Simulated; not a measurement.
# Relaxing 67SiO₂–33BaO (mol %) glass with density-functional theory

A 67SiO₂–33BaO (mol %) glass at 3.58 g/cm³. The cell comes from a melt at 4000 K, run with the pair potential of Pedone and co-workers (2006) and cooled to 300 K at 50 K/ps. After that the atoms were relaxed with RPBE in the fixed cell. At this density RPBE finds a pressure of 2.4 GPa: the cell would rather grow. The plots compare the cell that the potential left with the relaxed one, as smoothed shares.

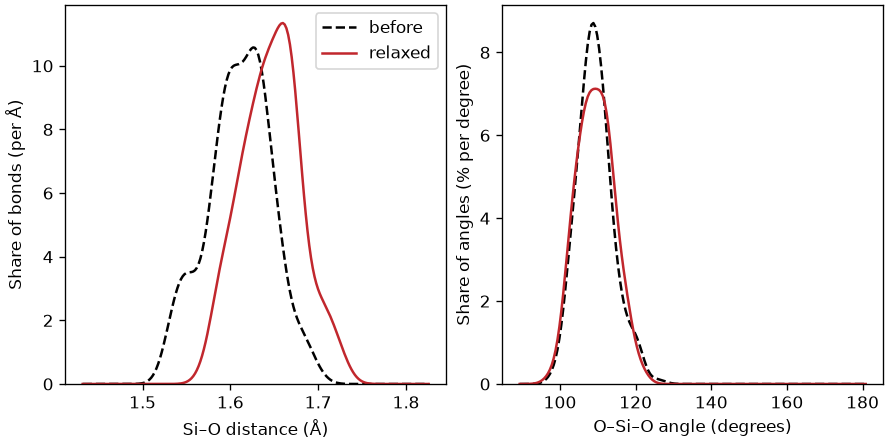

The mean Si–O bond goes from 1.610 to 1.646 Å, and its spread from 0.036 to 0.033 Å. The O–Si–O angles average 109.4° before and 109.4° after, with standard deviations of 4.6° and 4.7°. The relaxation frees 67 meV per atom. No Si atom changes its number of O neighbours.

Values given without a source come from calculations.

Run times and hardware (RPBE, Ba16Si33O82, 131 atoms, k-mesh 1×1×1, cutoff 420 eV), all on 4 threads of Arm Neoverse V2, shared host:

| run | wall time |
| --- | --- |
| SCF | 26 s |
| relaxation of atoms | 4.4 min |
